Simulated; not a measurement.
```sh
dft run in.yaml --threads 2 --pin off --events-out ev --progress --plain --max-ram 4352MiB
```

```yaml
crystal:
  periodic: [false, false, false]
  atoms:
    - {symbol: Si, position_ang: [-1.831730, 0.221828, 1.194068]}
    - {symbol: C, position_ang: [-0.492888, 0.162108, 0.173332]}
    - {symbol: S, position_ang: [0.702079, 0.243529, -0.932368]}
    - {symbol: H, position_ang: [1.622539, -0.627467, -0.435031]}
basis:
  gaussian: {orbitals: def2-TZVPP}
magnetization: {spin_polarized: true, initial_magnetization: 1}
hamiltonian: {xc: pbe, dispersion: d4}
```

Work out the structure from the coordinates.

It has 4 atoms: 1 carbon, 1 hydrogen, 1 sulfur and 1 silicon (CHSSi). It is an open-shell species. All atoms lie on one plane. Coordination: 1 C linear; 1 S bent.

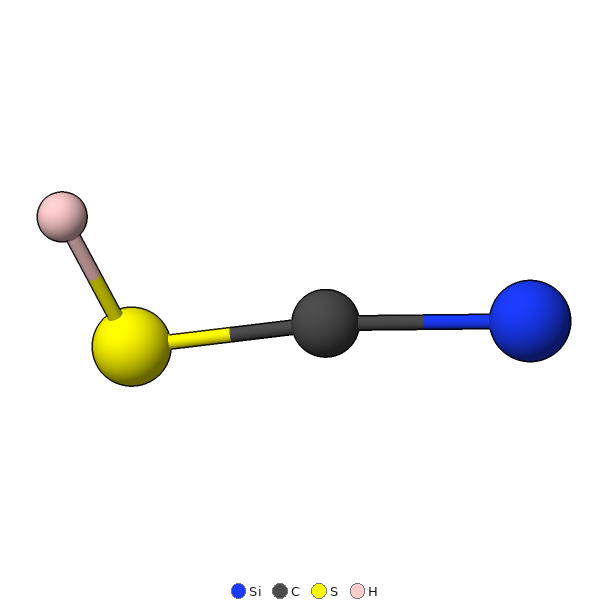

Run time: a run of the PBE-D4/def2-TZVPP calculation behind this (4 atoms in its input) took 6 s (wall time) on 2 threads of Intel Xeon Platinum 8175M. The host was shared with other jobs. The program was a development build.
